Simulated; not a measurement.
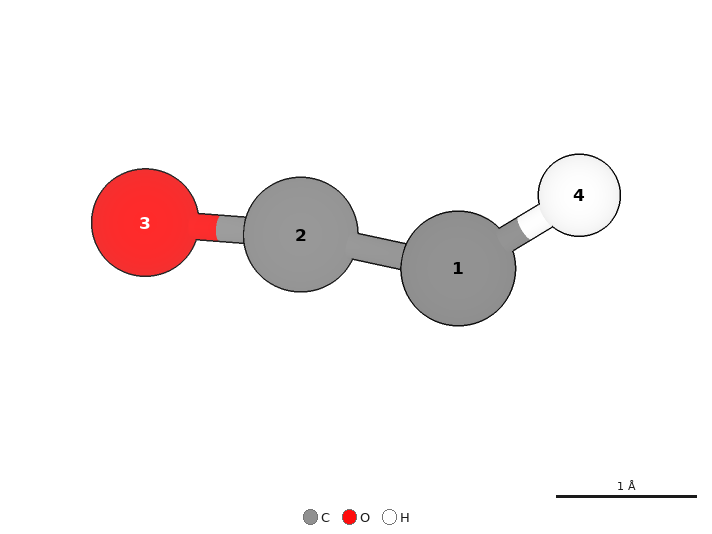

The atoms are numbered. The species has charge −1 and is a spin singlet. Computed geometry: PBE0-D4/def2-TZVPD optimisation. No frequency run is at hand to confirm it as a minimum.

Q: What is the geometry at C1?

A: C1 has 2 neighbours (C2 at 1.26, H4 at 1.07 Å); the arrangement is bent.

Q: How are the neighbours of atom 2 arranged?

A: C2 has 2 neighbours (C1 at 1.26, O3 at 1.22 Å); the arrangement is linear.

The PBE0-D4/def2-TZVPD run behind this (4 atoms in its input) took 9 s of wall time on 2 threads of Arm Neoverse V2. The host was shared, so the time is rough. The program was a development build.
